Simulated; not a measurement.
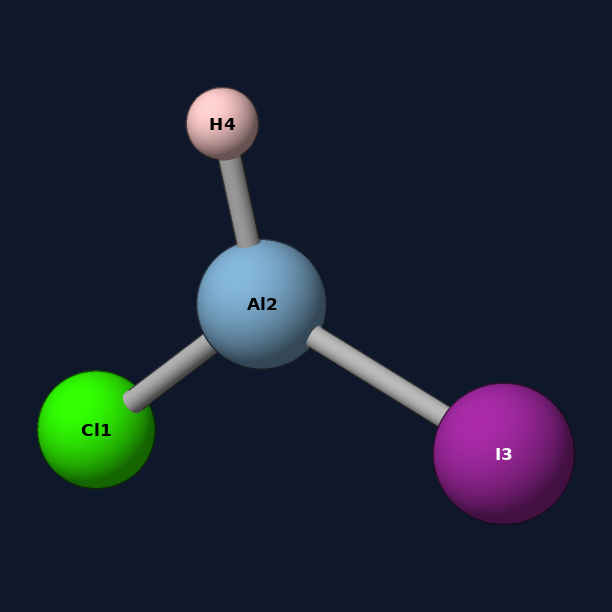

The questions are on Mulliken charges. Geometry: relaxed with PBE0-D4/def2-TZVP with one coordinate held away from its value at the minimum. Properties computed with RKS PBE0-D4/def2-TZVP, core potentials on I.

List the Mulliken charges.

```tsv
atom	value (e)
Cl1	−0.27
Al2	0.50
I3	−0.17
H4	−0.06
```

Mulliken values depend strongly on the basis set and can even reverse the polarity of a bond.

The run behind this (4 atoms in its input) took 4.8 s of wall time on 2 threads (processor not recorded). The program was a development build.
